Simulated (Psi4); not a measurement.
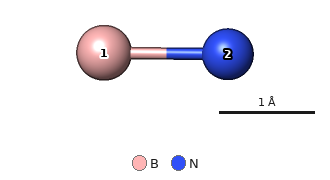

Figure 1. The structure (ball-and-stick view, seen on its broad side; atoms are numbered from 1 in the order of the input). Bond lengths as drawn: B–N 1.31 Å.

Run report: BN, single-point calculation (part 1 of 2)

- system: BN (boron nitride), multiplicity 3
- method: CCSD(T)/cc-pVTZ, UHF (Psi4 1.11)

The geometry was optimised with PBEh-3c/def2-mSVP.

Input (bn.in)
```
memory 1600 mb

molecule system {
  0 3
  B
  N 1 R2

  R2 = 1.309583
}

set {
  basis       cc-pVTZ
  reference   uhf
  scf_type    pk
  freeze_core true
}

energy_value, wavefunction = energy("ccsd(t)", return_wfn=True)
print_variables()
```

Run on 1 thread of Intel Xeon @ 2.50GHz (Skylake/Cascade Lake), 12 GiB of memory available, shared host.

Launch command:
```bash
psi4 -i bn.in -o bn.out -n 1
```

What the program printed
```
Psi4 1.11 release

   => Loading Basis Set <=

    Name: CC-PVTZ
    Role: ORBITAL
    Keyword: BASIS

         ---------------------------------------------------------
                                   SCF
                              UHF Reference
                        1 Threads,   1525 MiB Core
         ---------------------------------------------------------

  ==> Geometry <==

    Molecular point group: c2v
    Full point group: C_inf_v

    Geometry (in Angstrom), charge = 0, multiplicity = 3:

       Center              X                  Y                   Z               Mass
    ------------   -----------------  -----------------  -----------------  -----------------
         B            0.000000000000     0.000000000000    -0.733164462155    11.009305360000
         N            0.000000000000     0.000000000000     0.576418537845    14.003074004430

  Running in c2v symmetry.

  Rotational constants: A = ************  B =      1.59479  C =      1.59479 [cm^-1]
  Rotational constants: A = ************  B =  47810.45173  C =  47810.45173 [MHz]
  Nuclear repulsion =   14.142824374972797

  Charge       = 0
  Multiplicity = 3
  Electrons    = 12
  Nalpha       = 7
  Nbeta        = 5

  ==> Algorithm <==

  SCF Algorithm Type is PK.
  DIIS enabled.
  MOM disabled.
  Fractional occupation disabled.
  Guess Type is SAD.
  Energy threshold   = 1.00e-08
  Density threshold  = 1.00e-08
  Integral threshold = 1.00e-12

  ==> Primary Basis <==

  Basis Set: CC-PVTZ
    Blend: CC-PVTZ
    Number of shells: 20
    Number of basis functions: 60
    Number of Cartesian functions: 70
    Spherical Harmonics?: true
    Max angular momentum: 3

  ==> Integral Setup <==

  Using in-core PK algorithm.
   Calculation information:
      Number of atoms:                   2
      Number of AO shells:              20
      Number of primitives:             52
      Number of atomic orbitals:        70
      Number of basis functions:        60

      Integral cutoff                 1.00e-12
      Number of threads:                 1

  Performing in-core PK
  Using 3350730 doubles for integral storage.
  We computed 22155 shell quartets total.
  Whereas there are 22155 unique shell quartets.

  ==> DiskJK: Disk-Based J/K Matrices <==

    J tasked:                  Yes
    K tasked:                  Yes
    wK tasked:                  No
    Memory [MiB]:             1144
    Schwarz Cutoff:          1E-12

  Minimum eigenvalue in the overlap matrix is 2.6397818844E-03.
  Reciprocal condition number of the overlap matrix is 6.4805717129E-04.
    Using symmetric orthogonalization.

  ==> Pre-Iterations <==

  SCF Guess: Superposition of Atomic Densities via on-the-fly atomic UHF (no occupation information).

   -------------------------
    Irrep   Nso     Nmo
   -------------------------
     A1        26      26
     A2         6       6
     B1        14      14
     B2        14      14
   -------------------------
    Total      60      60
   -------------------------

  ==> Iterations <==

                        Total Energy        Delta E     RMS |[F,P]|

   @UHF iter SAD:   -77.91608565124849   -7.79161e+01   0.00000e+00
   @UHF iter   1:   -78.94688727722347   -1.03080e+00   1.04863e-02 ADIIS/DIIS
   @UHF iter   2:   -78.98326724495962   -3.63800e-02   7.66418e-03 ADIIS/DIIS
   @UHF iter   3:   -79.01349964432480   -3.02324e-02   8.82265e-04 ADIIS/DIIS
   @UHF iter   4:   -79.01469473112505   -1.19509e-03   2.94520e-04 ADIIS/DIIS
   @UHF iter   5:   -79.01500664310767   -3.11912e-04   1.96680e-04 ADIIS/DIIS
   @UHF iter   6:   -79.01521269815170   -2.06055e-04   1.49020e-04 ADIIS/DIIS
   @UHF iter   7:   -79.01539903066032   -1.86333e-04   1.06959e-04 ADIIS/DIIS
   @UHF iter   8:   -79.01553292615804   -1.33895e-04   6.03065e-05 DIIS
   @UHF iter   9:   -79.01558233324590   -4.94071e-05   1.16233e-05 DIIS
   @UHF iter  10:   -79.01558286492853   -5.31683e-07   4.94511e-06 DIIS
   @UHF iter  11:   -79.01558296829042   -1.03362e-07   2.96197e-06 DIIS
   @UHF iter  12:   -79.01558300661866   -3.83282e-08   1.33778e-06 DIIS
   @UHF iter  13:   -79.01558301518234   -8.56369e-09   3.79348e-07 DIIS
   @UHF iter  14:   -79.01558301552664   -3.44301e-10   7.45828e-08 DIIS
   @UHF iter  15:   -79.01558301554469   -1.80478e-11   3.21834e-08 DIIS
   @UHF iter  16:   -79.01558301554587   -1.17950e-12   4.48805e-09 DIIS
  Energy and wave function converged.

  ==> Post-Iterations <==

   @Spin Contamination Metric:   4.404987819E-02
   @S^2 Expected:                2.000000000E+00
   @S^2 Observed:                2.044049878E+00
   @S   Expected:                1.000000000E+00
   @S   Observed:                1.000000000E+00

    Orbital Energies [Eh]
    ---------------------

    Alpha Occupied:

       1A1   -15.598091     2A1    -7.700663     3A1    -1.139137
       4A1    -0.592166     1B1    -0.512154     5A1    -0.492893
       1B2    -0.432957

    Alpha Virtual:

       2B1     0.083238     2B2     0.113320     6A1     0.187326
       7A1     0.244451     3B1     0.288464     3B2     0.294674
       8A1     0.501899     1A2     0.502985     9A1     0.519819
       4B1     0.646779    10A1     0.649014     4B2     0.662205
       5B1     0.700963     5B2     0.749665    11A1     1.059406
      12A1     1.108200     2A2     1.311453    13A1     1.312606
      14A1     1.437687     6B1     1.475080     6B2     1.486221
       7B1     1.589005     7B2     1.625606     8B1     1.881674
       8B2     1.881684    15A1     1.951365     3A2     1.990706
      16A1     1.991146     9B1     2.059443     9B2     2.075542
       4A2     2.094850    17A1     2.096142    18A1     2.389370
      10B1     2.545299    10B2     2.575578    19A1     2.591719
      11B1     3.498375    11B2     3.555606    20A1     3.752382
      12B1     4.275278    12B2     4.275311     5A2     4.538091
      21A1     4.538150    13B1     4.939789    22A1     4.962765
       6A2     4.975412    23A1     4.977783    13B2     4.987030
      14B1     5.380684    14B2     5.419983    24A1     5.553722
      25A1     5.668675    26A1     9.160311

    Beta Occupied:

       1A1   -15.582901     2A1    -7.668974     3A1    -1.030311
       4A1    -0.515203     1B2    -0.439894

    Beta Virtual:

       5A1     0.001798     1B1     0.009156     2B2     0.146956
       6A1     0.205699     2B1     0.206791     7A1     0.336381
       3B2     0.348497     3B1     0.367900     1A2     0.545004
       8A1     0.545022     9A1     0.584908    10A1     0.668323
       4B2     0.690191     4B1     0.691219     5B2     0.741467
       5B1     0.801199    11A1     1.083352    12A1     1.158159
       2A2     1.358010    13A1     1.358974    14A1     1.516121
       6B1     1.516541     6B2     1.519198     7B2     1.639548
       7B1     1.654168     8B1     1.914508     8B2     1.914508
      15A1     2.006441     3A2     2.042486    16A1     2.042868
       9B1     2.127646     4A2     2.129247    17A1     2.129325
       9B2     2.136334    18A1     2.426027    10B2     2.590340
      10B1     2.594137    19A1     2.631795    11B2     3.550129
      11B1     3.572382    20A1     3.779155    12B2     4.304890
      12B1     4.304892     5A2     4.568769    21A1     4.568791
      22A1     4.987984    13B2     4.993167    13B1     4.998929
       6A2     5.010566    23A1     5.011017    14B1     5.417477
      14B2     5.420419    24A1     5.573839    25A1     5.687987
      26A1     9.185106

    Final Occupation by Irrep:
             A1    A2    B1    B2
    DOCC [     4,    0,    0,    1 ]
    SOCC [     1,    0,    1,    0 ]
    NA   [     5,    0,    1,    1 ]
    NB   [     4,    0,    0,    1 ]

  @UHF Final Energy:   -79.01558301554587

   => Energetics <=

    Nuclear Repulsion Energy =             14.1428243749727969
    One-Electron Energy =                -134.6114686877248516
    Two-Electron Energy =                  41.4530612972061761
    Total Energy =                        -79.0155830155458716

  UHF NO Occupations:
  HONO-2 :    1 B2 1.9796882
  HONO-1 :    5 A1 1.0000000
  HONO-0 :    1 B1 1.0000000
  LUNO+0 :    2 B2 0.0203118
  LUNO+1 :    6 A1 0.0015078
  LUNO+2 :    7 A1 0.0004117
  LUNO+3 :    8 A1 0.0000006

Computation Completed

Properties will be evaluated at   0.000000,   0.000000,   0.000000 [a0]

Properties computed using the SCF density matrix

 Multipole Moments:

 ------------------------------------------------------------------------------------
     Multipole            Electronic (a.u.)      Nuclear  (a.u.)        Total (a.u.)
 ------------------------------------------------------------------------------------

 L = 1.  Multiply by 2.5417464519 to convert [e a0] to [Debye]
 Dipole X            :          0.0000000            0.0000000            0.0000000
 Dipole Y            :          0.0000000            0.0000000            0.0000000
 Dipole Z            :         -1.7563750            0.6975120           -1.0588630
 Magnitude           :                                                    1.0588630

 ------------------------------------------------------------------------------------

	total time  =          2 seconds =       0.03 minutes
 MINTS: Wrapper to libmints.

   Calculation information:
      Number of threads:                 1
      Number of atoms:                   2
      Number of AO shells:              20
      Number of SO shells:              20
      Number of primitives:             52
      Number of atomic orbitals:        70
      Number of basis functions:        60

      Number of irreps:                  4
      Integral cutoff                 1.00e-12
      Number of functions per irrep: [  26    6   14   14 ]

 OEINTS: Overlap, kinetic, potential, dipole, and quadrupole integrals
         stored in file 35.

      Computing two-electron integrals...done
      Computed 335921 non-zero two-electron integrals.
        Stored in file 33.

	Wfn Parameters:
	--------------------
	Wavefunction         = CCSD_T
	Number of irreps     = 4
	Number of MOs        = 60
	Number of active MOs = 58
	AO-Basis             = NONE
	Semicanonical        = false
	Reference            = UHF
	Print Level          = 1

	IRREP	# MOs	# FZDC	# DOCC	# SOCC	# VIRT	# FZVR
	-----	-----	------	------	------	------	------
	 A1	   26	    2	    2	    1	    21	    0
	 A2	   6	    0	    0	    0	    6	    0
	 B1	   14	    0	    0	    1	    13	    0
	 B2	   14	    0	    1	    0	    13	    0
	Transforming integrals...
	IWL integrals will be deleted.
	(OO|OO)...
	Presorting SO-basis two-electron integrals.
	Sorting File: SO Ints (nn|nn) nbuckets = 1
	Constructing frozen core operators
	Starting AA/AB first half-transformation.
	Sorting AA/AB half-transformed integrals.
	Starting BB first half-transformation.
	Sorting BB half-transformed integrals.
	First half integral transformation complete.
	Starting AA second half-transformation.
	Starting AB second half-transformation.
	Starting BB second half-transformation.
	Two-electron integral transformation complete.
	(OO|OV)...
	Starting AA second half-transformation.
	Starting AB second half-transformation.
	Starting BB second half-transformation.
	Two-electron integral transformation complete.
	(OO|VV)...
	Starting AA second half-transformation.
	Starting AB second half-transformation.
	Starting BB second half-transformation.
	Two-electron integral transformation complete.
	(OV|OO)...
	Starting AA/AB first half-transformation.
	Sorting AA/AB half-transformed integrals.
	Starting BB first half-transformation.
	Sorting BB half-transformed integrals.
	First half integral transformation complete.
	Starting AA second half-transformation.
	Starting AB second half-transformation.
	Starting BB second half-transformation.
	Two-electron integral transformation complete.
	(OV|OV)...
	Starting AA second half-transformation.
	Starting AB second half-transformation.
	Starting BB second half-transformation.
	Two-electron integral transformation complete.
	(OV|VV)...
	Starting AA second half-transformation.
	Starting AB second half-transformation.
	Starting BB second half-transformation.
	Two-electron integral transformation complete.
	(VV|OO)...
	Starting AA/AB first half-transformation.
	Sorting AA/AB half-transformed integrals.
	Starting BB first half-transformation.
	Sorting BB half-transformed integrals.
	First half integral transformation complete.
	Starting AA second half-transformation.
	Starting AB second half-transformation.
	Starting BB second half-transformation.
	Two-electron integral transformation complete.
	(VV|OV)...
	Starting AA second half-transformation.
	Starting AB second half-transformation.
	Starting BB second half-transformation.
	Two-electron integral transformation complete.
	(VV|VV)...
	Starting AA second half-transformation.
	Starting AB second half-transformation.
	Starting BB second half-transformation.
	Two-electron integral transformation complete.
	Frozen core energy     =    -74.79886690586362

	Size of irrep 0 of <AB|CD> integrals:      0.145 (MW) /      1.161 (MB)
	Size of irrep 1 of <AB|CD> integrals:      0.087 (MW) /      0.696 (MB)
	Size of irrep 2 of <AB|CD> integrals:      0.123 (MW) /      0.986 (MB)
	Size of irrep 3 of <AB|CD> integrals:      0.123 (MW) /      0.986 (MB)
	Total:                                     0.479 (MW) /      3.829 (MB)

	Size of irrep 0 of <ab|cd> integrals:      0.172 (MW) /      1.378 (MB)
	Size of irrep 1 of <ab|cd> integrals:      0.099 (MW) /      0.789 (MB)
	Size of irrep 2 of <ab|cd> integrals:      0.149 (MW) /      1.192 (MB)
	Size of irrep 3 of <ab|cd> integrals:      0.137 (MW) /      1.095 (MB)
	Total:                                     0.557 (MW) /      4.454 (MB)
```

Run time: the Psi4 run behind this (2 atoms in its input) needed 8.7 s of wall time on one thread of Intel Xeon Platinum 8259CL (Skylake/Cascade Lake). The machine was shared with other jobs, which can slow a run.
